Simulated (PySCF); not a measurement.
```csv
atom,x (Å),y (Å),z (Å)
C,3.1241,-0.3769,1.1785
C,2.0662,-0.4644,0.1083
C,1.5271,0.8068,-0.4727
P,0.3241,-0.0852,0.6002
Al,-0.2749,2.1926,1.4018
C,-0.7240,-0.8979,-0.6938
C,-1.8324,0.0657,-1.1601
C,-2.8238,-0.6738,-0.2535
C,-1.8067,-1.8107,-0.0896
H,2.8817,0.4224,1.8771
H,3.1983,-1.3124,1.7295
H,4.0943,-0.1629,0.7298
H,2.1874,-1.2976,-0.5794
H,1.9218,1.7351,-0.0674
H,1.3262,0.8458,-1.5361
H,-1.6444,1.7841,2.0457
H,1.0198,2.3267,2.2869
H,-0.3166,3.0854,0.1059
H,-0.0980,-1.3409,-1.4731
H,-1.6685,1.1201,-0.9221
H,-2.0631,-0.0334,-2.2198
H,-3.7793,-0.9398,-0.6997
H,-2.9945,-0.1398,0.6794
H,-2.0252,-2.6726,-0.7182
H,-1.6305,-2.1522,0.9303
```

Geometry: GFN2-xTB.

Computed with PBE0/pcSseg-1, SCF density, gas phase, non-relativistic in PySCF.

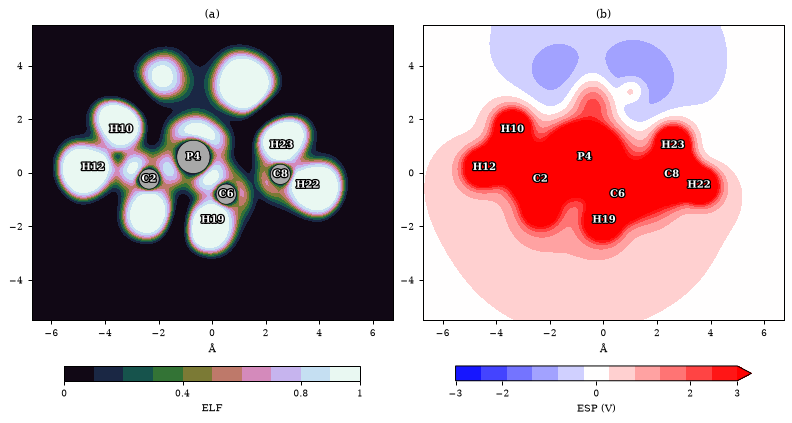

C7H16AlP. (a) electron localisation function; (b) molecular electrostatic potential on the plane of atoms C2, P4 and C6. Grey discs cover the atomic cores in the ELF map.

### Interpret the plot.

The plane passes through C, P and H nuclei.
C–P (1.85 Å): the ELF peaks at about 0.85 between the atoms, as expected for a shared electron pair.
C–H (1.09 Å): the ELF climbs to about 1 towards the hydrogen, as it does in any bond to H (an ordinary covalent bond to hydrogen).
Outside the dense part of the molecule the potential is most negative (−1.2 V) near H16, which lies off the plane.

Time and hardware: the PBE0/pcSseg-1 NMR shielding run behind this (25 atoms in its input) took 4.1 min on one thread (processor not recorded).
